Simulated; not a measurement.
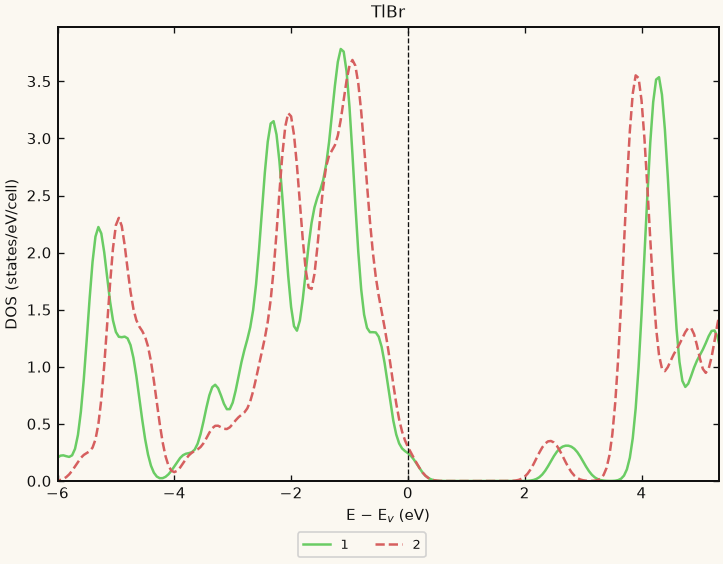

Total densities of states of TlBr, space group Pm-3m (No. 221), 2 atoms in the cell, CsCl type, by two methods on the same cell. The curves are built from the levels of the k mesh with Gaussians 0.4 eV wide, which also blur the band edges. Each is counted from its own valence-band top.

### Which curve is which? The methods: r2SCAN, HSE06.

1 is HSE06; 2 is r2SCAN. HSE06 gives a gap of 2.58 eV and r2SCAN gives a gap of 2.32 eV.

Settings. HSE06: DFT, HSE06, plane waves, PAW, no spin polarisation, 4×4×4 k mesh, 420 eV cutoff. r2SCAN: DFT, r2SCAN, plane waves, PAW, no spin polarisation, 4×4×4 k mesh, 500 eV cutoff.

Spin-orbit coupling is left out, which matters for Tl.

Time and hardware: of two timed runs behind this (inputs of 2 atoms), the shorter took 1.5 s of wall time and the longer 13 s, on 4 threads of Arm Neoverse N1. The hosts were shared, so the times are rough. The program was a development build.
